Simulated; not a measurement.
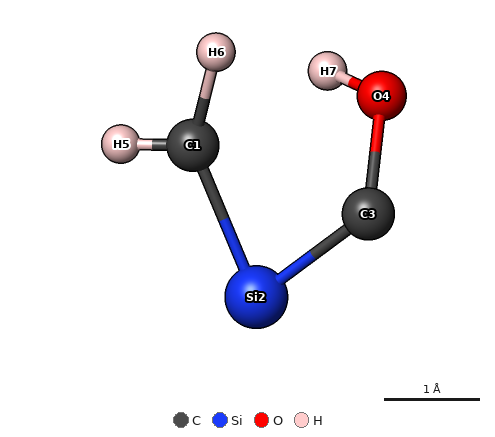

Starting structure of C$_{2}$H$_{3}$OSi (charge −1). A ball-and-stick model, seen face on.



Computed with RKS PBE-D4/def2-SVPD.

Input file:
```yaml
crystal:
  periodic: [false, false, false]
  atoms:
    - {symbol: C, position_ang: [-0.537160, 0.506409, -0.236464]}
    - {symbol: Si, position_ang: [-1.183093, -1.079185, 0.102493]}
    - {symbol: C, position_ang: [0.146112, -0.956693, 0.994973]}
    - {symbol: O, position_ang: [1.228259, -0.451627, 0.247754]}
    - {symbol: H, position_ang: [-1.012076, 0.894149, -0.738705]}
    - {symbol: H, position_ang: [0.239754, 1.243684, 0.194776]}
    - {symbol: H, position_ang: [1.118204, -0.156737, -0.564828]}
basis:
  gaussian: {orbitals: def2-SVPD}
total_charge: -1
hamiltonian: {xc: pbe, dispersion: d4}
relax: {f_tol: 0.03, max_steps: 250}
```

Command:
```bash
dft run in.yaml --threads 2 --pin off --events-out ev --progress --plain --max-ram 4352MiB
```

Where does the relaxation end?

Over 12 accepted moves (13 points after the start) the energy falls by 6.969 eV. Largest force component: 17 eV/Å at the start, 0.029 eV/Å at the end. The line search rejected the trial step at point 8 of the run, counted from 0. The largest move after the best rigid fit is that of H5, 0.65 Å. Largest moves by element: H 0.65 Å, O 0.52 Å, C 0.46 Å, Si 0.09 Å. Some distances before and after: C1–O4 2.066 → 2.876 Å, C1–C3 2.031 → 2.740 Å, Si2–C3 1.606 → 1.945 Å, C1–H5 0.793 → 1.107 Å. Bond angles that change, for instance: C1–Si2–C3 74.5° → 93.7°, Si2–C1–H6 139.2° → 125.6°, C3–O4–H7 121.3° → 109.4°. Cost: 26 s on 2 threads of Arm Neoverse V2 (shared host).

Step by step:

| step | E − E(0), eV | largest force component, eV/Å | note |
| --- | --- | --- | --- |
| 0 | 0.0000 | 16.8667 |  |
| 1 | -4.6409 | 5.2175 |  |
| 2 | -6.2706 | 2.5130 |  |
| 3 | -6.7700 | 1.2685 |  |
| 4 | -6.8073 | 2.0595 |  |
| 5 | -6.8908 | 1.1466 |  |
| 6 | -6.9398 | 0.5416 |  |
| 7 | -6.9570 | 0.3179 |  |
| 8 | -6.9515 | 0.4668 | rejected |
| 9 | -6.9667 | 0.1525 |  |
| 10 | -6.9685 | 0.0795 |  |
| 11 | -6.9691 | 0.0423 |  |
| 12 | -6.9691 | 0.0432 |  |
| 13 | -6.9694 | 0.0286 |  |

The structure at the end:

```xyz
7

C    -0.7546    0.7089   -0.3593
Si   -1.1474   -0.9946    0.0978
C     0.4955   -1.2364    1.1103
O     1.5587   -0.8020    0.4384
H    -1.4498    1.3224   -0.9649
H     0.0459    1.3311    0.0928
H     1.2517   -0.3293   -0.4150
```

After the run, drawn alike:

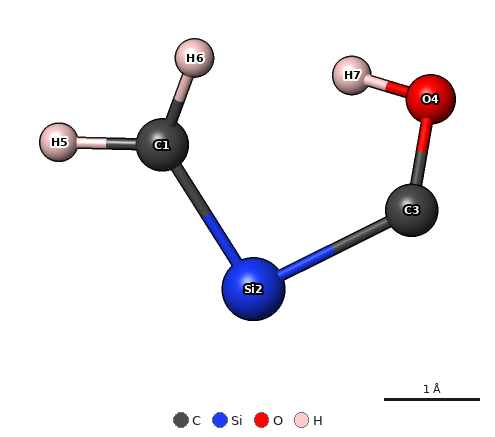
